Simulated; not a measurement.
KI: band-structure calculation

KI (2 atoms in the cell), computed with DFT, PBE, plane waves, PAW, no spin polarisation.

The structure was built on a prototype by a generator. The geometry comes from this level: r2SCAN (a point of a series of strains). It belongs to a series of runs on one base structure; here: uniaxial_x strain -1.5%. Figures and captions count atoms from 1; the log counts them from 0 in places.

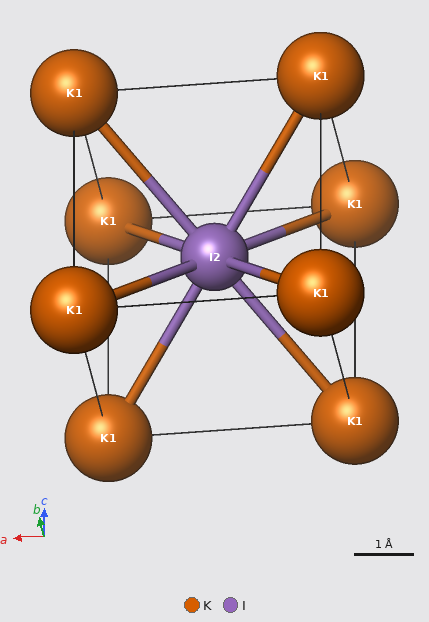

**Figure 1.** The input geometry (ball-and-stick view of the cell of the calculation, seen at an oblique angle; atoms are numbered from 1 in the order of the input).

## The input
```yaml
crystal:
  lattice:
    - [4.2278633341, 0.0, 0.0]
    - [0.0, 4.2909401544, 0.0]
    - [0.0, 0.0, 4.2909401544]
  atoms:
    - { symbol: K, position: [0.0, 0.0, 0.0] }
    - { symbol: I, position: [0.5, 0.5, 0.5] }
kpoints:
  mp_grid: { grid: [6, 6, 6] }
  band_path:
    path:
      - [0.0, 0.0, 0.0]
      - [0.0, 0.5, 0.0]
      - [0.5, 0.5, 0.0]
      - [0.5, 0.5, 0.5]
      - [0.0, 0.5, 0.5]
    npoints: 1
hamiltonian:
  xc: pbe
scf:
  occupations: { method: fermi_dirac, width: 0.02 }
  n_extra_bands: 4
output:
  forces: true
  stress: true
  eigenvalues: true
  write_density: true
  write_potential: true
  elf: true
  volumetric_format: npy
```

Machine: 4 threads of Arm Neoverse V1, 24 GiB of memory available, shared host.

Launched with:
```bash
dft run input.yaml --threads 4 --pin off --max-ram 3686MiB --backend cpu --events-out ev --progress --plain --runs-dir out
```

## Log
```
scf.n_extra_bands = 4 over 13 filled bands (N_el = 26.0): the run solves 17 bands
Engine: dft, aarch64-unknown-linux-gnu
Pseudopotentials: kind: paw
Pseudopotential: K, paw, valence charge 9, recommended cutoff 420 eV (normal), K.paw
Pseudopotential: I, paw, valence charge 17, recommended cutoff 420 eV (normal), I.paw
Functional definition: PBE
  parameter kappa = 0.804
  parameter beta = 0.06672455060314922
  exchange = pbe_x(kappa = kappa, mu = beta*pi^2/3)
  correlation = pbe_c(beta = beta)
Crystal: 2 atoms, lattice volume = 77.844 Å³
Basis set: ecut = 420 eV, 1519 PW (Γ), exchange–correlation on 60×60×60 points (8 copies of the dense FFT grid, shifted against one another)
Bands: 17, of which v1, the nominal top of the filled ones, is band 13 counted from 1 (12 counted from 0)
Symmetry: 16 space group operations
Space group: P4/mmm (ITA 123), of the structure as read, at distance tolerance 4.3e-5 Å
k-points: 40 of 216
Non-local potential: K, projectors of the file, l = 0: 3, l = 1: 2, l = 2: 2
Non-local potential: I, projectors of the file, l = 0: 2, l = 1: 2, l = 2: 2, l = 3: 2
PAW form: soft (Blöchl's): semilocal exchange-correlation on the pseudo side does not see the compensation charge
PAW one-centre angular grid: K, 110 points (default); XC on 64 Gauss nodes
PAW one-centre angular grid: I, 590 points (default); XC on 64 Gauss nodes
Initial density: superposition of atomic densities (neutral atoms: chi_scale 0, normalization atom), corrected by the library's trained network
Initial wavefunctions: pseudopotential atomic-orbital guess
Functional: x = pbe(κ = 0.804, μ = 0.2195149727645171), c = pbe(β = 0.06672455060314922)
SCF iter   1: F=—  HF=-9053.548852 eV  |F-HF|=—  |Δ(HF+E_count)|=         —  Δρ=4.78e-4  dr2=2.11e-4  ethr=1.77e-3  ⟨swp⟩=8.2  Hψ=4066  notcnv=0
preconditioner: auto → Resta (q_TF=auto, 2.273 Å⁻¹)  ε∞=2.3  [insulator: Δε(μ)=3.308 eV  Ē_g=13.743 eV  σ=0.020 eV  W_gap=1.00  n_scr=18 (ndim 8)  ℏωp=15.7 eV  f_vac=0.055  D(μ)=0.00/eV (n_scr^D=0)  ε∞_Penn≈2.3]
SCF iter   2: F=—  HF=-9053.548343 eV  |F-HF|=—  |Δ(HF+E_count)|=   5.09e-4  Δρ=3.51e-4  dr2=2.13e-4  ethr=8.10e-7  ⟨swp⟩=3.2  Hψ=1903  notcnv=0
SCF iter   3: F=—  HF=-9053.548388 eV  |F-HF|=—  |Δ(HF+E_count)|=   4.50e-5  Δρ=1.18e-4  dr2=1.23e-5  ethr=8.10e-7  ⟨swp⟩=2.9  Hψ=1161  notcnv=0
SCF iter   4: F=—  HF=-9053.548416 eV  |F-HF|=—  |Δ(HF+E_count)|=   2.82e-5  Δρ=6.17e-5  dr2=2.42e-6  ethr=4.72e-8  ⟨swp⟩=2.0  Hψ=843  notcnv=0
SCF iter   5: F=—  HF=-9053.548421 eV  |F-HF|=—  |Δ(HF+E_count)|=   4.53e-6  Δρ=3.31e-5  dr2=1.12e-6  ethr=9.32e-9  ⟨swp⟩=2.1  Hψ=916  notcnv=0
SCF iter   6: F=—  HF=-9053.548420 eV  |F-HF|=—  |Δ(HF+E_count)|=   4.24e-7  Δρ=1.61e-5  dr2=3.41e-7  ethr=4.30e-9  ⟨swp⟩=2.0  Hψ=1185  notcnv=0
SCF iter   7: F=-9053.548420 eV  HF=-9053.548420 eV  |F-HF|=1.43e-8  |Δ(HF+E_count)|=   2.32e-7  Δρ=2.78e-6  dr2=9.72e-9  ethr=3.85e-10  ⟨swp⟩=7.8  Hψ=5083  notcnv=0
SCF 1 converged in 7 iterations: F = -9053.548420 eV  dr2 = 9.72e-9
  greatest PAW one-centre occupation: 0.999 electrons in one spin orbital (limit 2), on the I atom at site 1 (counted from 0), in its partial waves of l = 2
NSCF: frozen V_eff on 5 k-points
SCF converged after 7 iterations
Free energy (F): -9053.548420 eV
Harris-Foulkes:  -9053.548420 eV  (|F-HF|=1.43e-8)
Internal energy: -9053.548420 eV  (E = F + TS)
E sigma→0 (E₀):  -9053.548420 eV
Fermi energy:    5.732882 eV
--- Per-component energies (eV) ---
  E_band       = -492.537461
  E_kinetic    = 443.140251
  E_local      = -2628.100996  (includes V_loc(G=0)·N_el)
  E_nonlocal   = -77.574321
  E_hartree    = 1255.383284
  E_xc         = -263.625600
  E_vxc        = -294.016991  (∫ρ·V_xc dr)
  E_paw        = -5598.827663  (= ΣΔE_a)
  E_vpaw       = -446.746839  (= ΣTr[D̂ρ^β])
  E_aug_tail   = -0.000010  (compensation charges beyond the density's cutoff)
  E_ewald      = -2183.943365
  E_smearing   = -0.000000  (= −TS)
  E_closure    = -0.000000  (closes the sum)
  Σ components = -9053.548420   (vs F -9053.548420, Δ=0.00e0)
--- Forces (eV/Å), atoms counted from 1 ---
  atom   1  K     -0.00000000     0.00000000     0.00000000
  atom   2  I      0.00000000     0.00000000     0.00000000
  max |Σ_I F_I| component: 9.02e-29 eV/Å
--- Stress (GPa, compression-positive) ---
        1.015871      -0.000000       0.000000
       -0.000000       0.554698       0.000000
        0.000000       0.000000       0.554698
  P = ⅓ Tr σ = 0.7084 GPa (7.084 kbar)
--- Band table (eV; the first three rows and the last of 40) ---
  k-point 0: bands = ["-39.2487", "-39.2473", "-39.2457", "-39.2457", "-39.2434", "-25.3380", "-8.7920", "-8.7920", "-8.7915", "-7.1791", "3.6169", "3.6169", "3.7218", "7.3890", "8.7302", "8.7976", "12.3435"]
  k-point 1: bands = ["-39.2487", "-39.2472", "-39.2457", "-39.2456", "-39.2434", "-25.3368", "-8.8390", "-8.7891", "-8.7887", "-7.0992", "2.9724", "3.6327", "3.7390", "7.9766", "8.9799", "9.4084", "12.2703"]
  k-point 2: bands = ["-39.2488", "-39.2471", "-39.2457", "-39.2456", "-39.2433", "-25.3344", "-8.9250", "-8.7831", "-8.7830", "-6.9419", "2.0530", "3.6644", "3.7732", "8.9250", "9.5547", "10.7285", "12.0590"]
  k-point 39: bands = ["-39.2489", "-39.2466", "-39.2459", "-39.2459", "-39.2425", "-25.3235", "-8.8693", "-8.8550", "-8.8550", "-6.6365", "2.2923", "2.3324", "2.3324", "9.6585", "9.6585", "9.6858", "12.8456"]
```

## File bands.tsv
```
# k_distance	band_0	band_1	band_2	band_3	band_4	band_5	band_6	band_7	band_8	band_9	band_10	band_11	band_12	band_13	band_14	band_15	band_16
# fermi_ev = 5.732882
# lock_threshold_ev = 1e-6
# [0, 0, 0] at k_distance = 0.000000
# [0, 0.5, 0] at k_distance = 0.732146
# [0.5, 0.5, 0] at k_distance = 1.475214
# [0.5, 0.5, 0.5] at k_distance = 2.207360
# [0, 0.5, 0.5] at k_distance = 2.950428
# levels_relative_to = fermi_ev
# free_energy_ev = -9053.548420
# largest_residual_norms_ev = 5.817e-4 7.219e-4 4.003e-4 7.493e-4 5.384e-4 6.829e-4 5.314e-4 6.645e-4 7.261e-4 5.668e-4 7.859e-4 8.460e-4 9.599e-4 5.375e-4 9.229e-4 2.003e-3 1.208e-3
0.000000	-44.981614	-44.980219	-44.978538	-44.978538	-44.976266	-31.070837	-14.524929	-14.524929	-14.524430	-12.912007	-2.116031	-2.116031	-2.011062	1.656120	2.997348	3.064698	6.610609
0.732146	-44.981706	-44.979865	-44.978636	-44.978521	-44.976131	-31.066101	-14.697759	-14.512960	-14.512959	-12.596308	-4.051623	-2.052622	-1.942501	3.817605	4.445461	5.355399	5.397910
1.475214	-44.981695	-44.979852	-44.978754	-44.978655	-44.975532	-31.060649	-14.621617	-14.607116	-14.502958	-12.542742	-3.483982	-3.436799	-1.738283	2.208403	3.959058	5.029937	5.056417
2.207360	-44.981799	-44.979493	-44.978747	-44.978747	-44.975419	-31.056364	-14.602192	-14.587853	-14.587853	-12.369399	-3.440631	-3.400513	-3.400513	3.925619	3.925619	3.952900	7.112691
2.950428	-44.981796	-44.979485	-44.978623	-44.978623	-44.976019	-31.061575	-14.609254	-14.609254	-14.504558	-12.564546	-3.464599	-3.464599	-1.658635	2.172225	4.065427	5.169124	5.169124
```

## File rho_z.tsv
```
# z_ang	rho[e/angstrom^3]
# format = dft-planar-average/11
# lattice	4.227863334	0.000000000	0.000000000
# lattice	0.000000000	4.290940154	0.000000000
# lattice	0.000000000	0.000000000	4.290940154
# sites	2
# site	19	0.000000000	0.000000000	0.000000000
# site	53	2.113931667	2.145470077	2.145470077
0.000000	3.961203e-1
0.143031	3.824126e-1
0.286063	3.407438e-1
0.429094	2.764464e-1
0.572125	2.061532e-1
0.715157	1.500042e-1
0.858188	1.189093e-1
1.001219	1.132938e-1
1.144251	1.280655e-1
1.287282	1.579948e-1
1.430313	2.026252e-1
1.573345	2.932525e-1
1.716376	4.629636e-1
1.859407	6.752134e-1
2.002439	8.474853e-1
2.145470	9.127765e-1
2.288501	8.474853e-1
2.431533	6.752134e-1
2.574564	4.629636e-1
2.717595	2.932525e-1
2.860627	2.026252e-1
3.003658	1.579948e-1
3.146689	1.280655e-1
3.289721	1.132938e-1
3.432752	1.189093e-1
3.575783	1.500042e-1
3.718815	2.061532e-1
3.861846	2.764464e-1
4.004877	3.407438e-1
4.147909	3.824126e-1
```

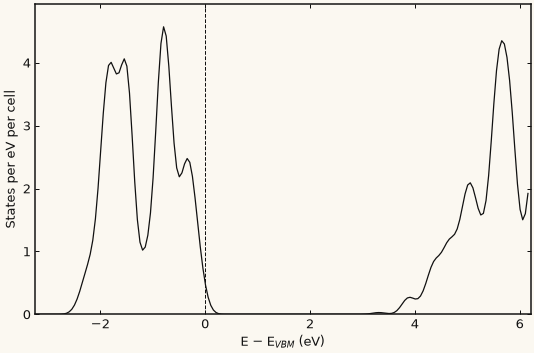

**Figure 2.** Density of states (the curve is built from the levels of the k mesh with Gaussians 0.3 eV wide, which also blur the band edges), with energies from the valence-band top. There is a gap of 3.31 eV on the k-point mesh. Small ripples come from the finite k-point mesh.

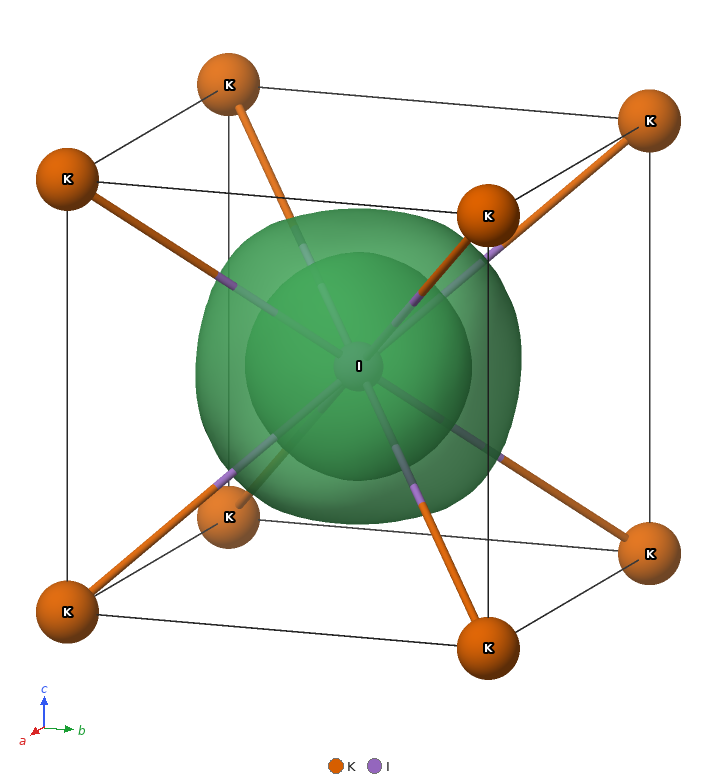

**Figure 3.** Isosurface of the electron localisation function at 0.7 (green), seen slightly off an axis. Only the valence region is drawn (cores and ρ < 0.01 e/Å³ removed). Sticks mark near contacts. The outline is the cell set on symmetry axes. Values along the shortest contacts: K–I (3.70 Å): the ELF peaks at about 0.80 in the valence shell of I, 1.3 Å from its nucleus, and drops to about 0 between the two atoms (a closed-shell, largely ionic contact). In a PAW calculation such maps are meaningful between the atoms, not at the nuclei.

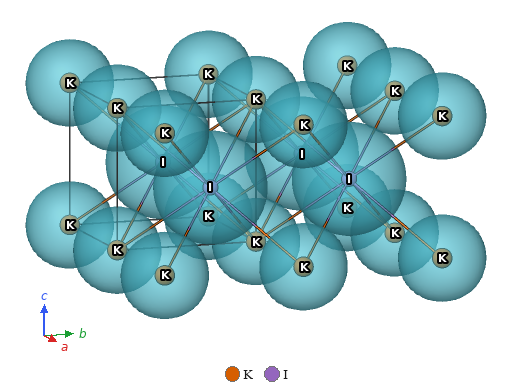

**Figure 4.** Isosurface of the valence pseudo-density at 0.1 e/Å³ (cyan), seen slightly off an axis. Sticks mark near contacts. The outline is the cell set on symmetry axes. At this value the density breaks into separate islands; it holds about 90 % of the electrons treated as valence (semicore included). It is pinched off along the K–I (3.70 Å) contacts. On the grid the lowest density along these lines, outside the cores, is 0.05 e/Å³ (K–I, 3.70 Å).

## Results in brief

| quantity | value |
| --- | --- |
| outcome | converged |
| space group (tolerance 0.01 Å) | P4/mmm (123) |
| electrons treated | 26 |
| free energy | −9053.5484 eV |
| Fermi energy | 5.733 eV |
| gap on the k-point mesh | 3.31 eV |
| pressure | 0.71 GPa |
| largest force (length of the vector) | under 0.001 eV/Å |
| wall time | 1.3 s (CPU time 4.4 s) |
| peak memory | 0.37 GiB |

## Remarks

Spin-orbit coupling is left out, which matters for I.
